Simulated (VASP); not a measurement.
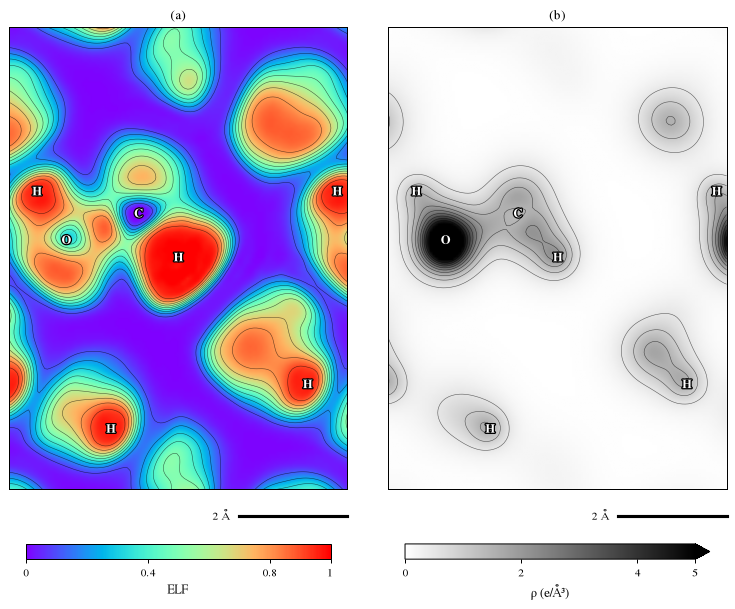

Figure 1: H12CO5 (amorphous cell). (a) electron localisation function; (b) valence electron density on the (101) plane of the calculation cell.

Not relaxed (largest force 1.7 eV/Å).

Method: VASP Kohn-Sham DFT of a periodic cell, PBE with D3(BJ), VASP PAW PBE potentials, recommended (VASP).

> What does the map show?

- The plane passes through O, H and C nuclei.
- Atoms just off the plane (O, 0.6 Å away and H, 0.5 Å away) can leave unmarked features too.
- C–H (1.08 Å): ρ at the midpoint is about 2.1 e/Å³; the ELF climbs to about 1 towards the hydrogen, as it does in any bond to H; a covalent bond by its length.
- C–O (1.43 Å): ρ is about 2 e/Å³ halfway; the ELF peaks at about 0.90 between the atoms, as expected for a shared but strongly polarised pair.
- Between the atoms the lowest density in this plane is 0.007 e/Å³.
- The ELF also peaks beside O, away from the bonds: lone-pair regions.

> Does the calculation give a band gap?

It is gapped, with a Kohn–Sham gap of 4.4 eV at the Γ point, the only k-point used.

Cost: the PBE+D3(BJ) single point behind this (18 atoms in its input) took 12 s on one MPI rank of AMD EPYC 9R45 (Zen 5). Command: `mpirun -np 1 vasp_gam > vasp.out`. The host was shared with other jobs.
